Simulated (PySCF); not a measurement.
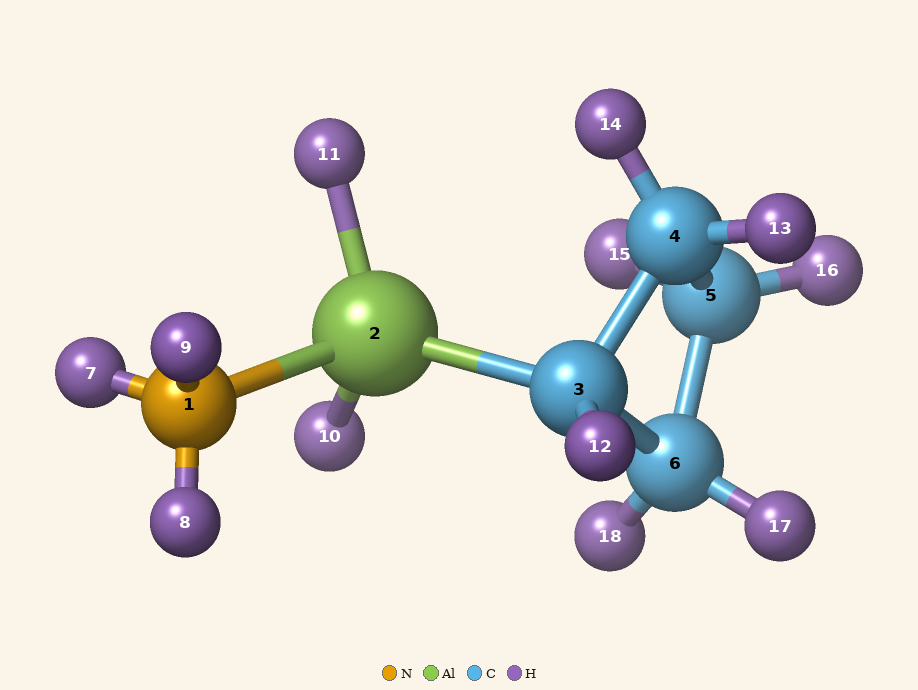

Computed geometry: GFN2-xTB optimisation. No frequency run is at hand to confirm it as a minimum.

### Describe the coordination of atom 1.

N1 has 4 neighbours (Al2 at 2.06, H7 at 1.02, H8 at 1.02, H9 at 1.02 Å); the arrangement is tetrahedral.

### What is the dihedral angle C6–C3–C4–C5?

21° in size, that is syn (eclipsed).

The PBE0/pcSseg-1 NMR shielding run behind this (18 atoms in its input) took 36 s of wall time on one thread (processor not recorded).
